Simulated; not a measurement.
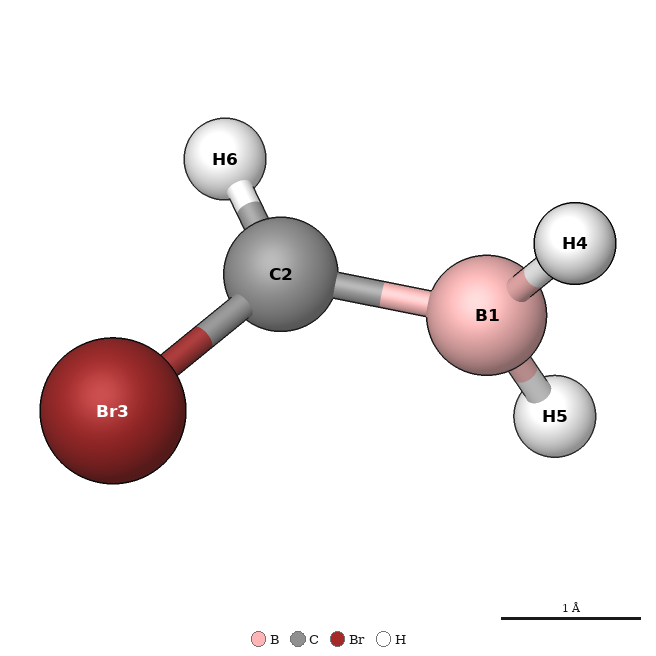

Orthographic view with a scale bar. State: charge +1, singlet. The geometry was computed by an optimisation with PBE0-D4/def2-TZVP. No frequency run is at hand to confirm it as a minimum.

Reconstruct the coordinates (Å) as seen: x to the right, y up, z towards the viewer, origin at the mean of the atomic positions.

```xyz
6
CH3BBr
B    0.82  -0.09  -0.01
C   -0.66   0.21  -0.10
Br  -1.87  -0.78   0.74
H    1.46   0.43   0.86
H    1.32  -0.82  -0.81
H   -1.07   1.04  -0.68
```

Run time: the PBE0-D4/def2-TZVP run behind this (6 atoms in its input) took 17 s (wall time) on 2 threads of Arm Neoverse V1. The host was shared, so the time is rough. The program was a development build.
